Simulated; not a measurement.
Redistribution: C4H9FO + C3H5F3O → C4H10O + C3H4F4O

Gas-phase species: C4H9FO `CCOCCF`, singlet; C3H5F3O `OC(CF)C(F)F`, singlet; C4H10O (diethyl ether) `CCOCC`, singlet; C3H4F4O `OC(F)(CF)C(F)F`, singlet. The partners trade F for H; both sit on C, so the bond types are kept.

Shapes, held fixed at every level: PBE0-D4/def2-TZVP. Flexible molecules stand in one conformer, not always the lowest. Programs: an electronic-structure code. The zero-point and thermal change to 298 K, harmonic and unscaled (PBE0-D4/def2-TZVP), is -3.2 kJ/mol.

| level | kind | ΔH(298 K) (kJ/mol) |
| --- | --- | --- |
| HF/def2-TZVPP | Hartree–Fock | -28.5 |
| r2SCAN-D4/def2-TZVPP | meta-GGA | -47.3 |
| BHLYP-D4/def2-TZVPP | global hybrid | -36.7 |
| wB97M-V/def2-TZVPP | range-separated hybrid | -43.0 |
| wB97X-V/def2-TZVPP | range-separated hybrid | -41.2 |
| MP2/def2-SVP | perturbation theory | -52.7 |
| MP2/def2-TZVPP | perturbation theory | -41.3 |

MP2/def2-TZVPP gives ΔH(298 K) = -41.3 kJ/mol; the levels span -52.7 to -28.5. The median of the levels is -41.3. No measured value is set beside it here.

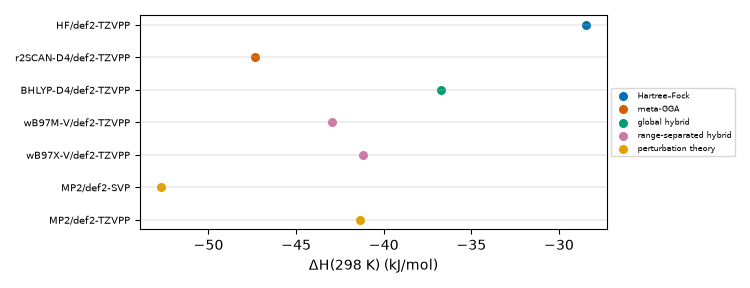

The values of the table, level by level.

Timing: 28 timed runs behind this (inputs of 12 to 15 atoms) needed 1.6 s to 6.7 min of wall time each (median 5.8 s), on 4 to 8 threads of various Arm Neoverse and Intel Xeon processors. The hosts were shared, so the times are rough. The program was a development build.
